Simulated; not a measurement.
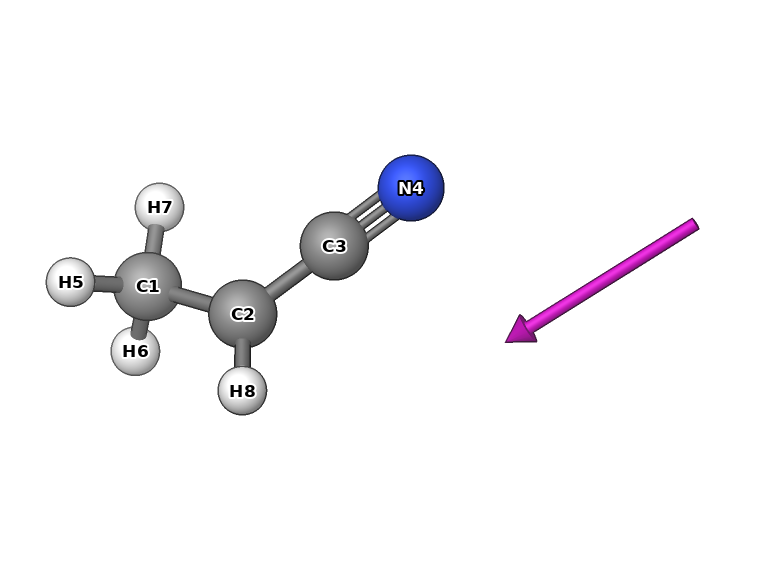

The arrow beside the molecule shows the direction of the dipole moment, from the negative to the positive end (its length means nothing). Charge 0, doublet. The computed structure is the end point of a PBE0-D4/def2-TZVP optimisation. Level of theory: UKS r2SCAN-D4/def2-TZVPP.

> Estimate the dipole moment.

4.11 D; it points from the side of N4 to the side of H5, H6 (the outermost atoms at the two ends).

Run time: the r2SCAN-D4/def2-TZVPP single point behind this (8 atoms in its input) took 6 s of wall time on 2 threads of AMD EPYC 7R13. The host was shared, and the program was a development build.
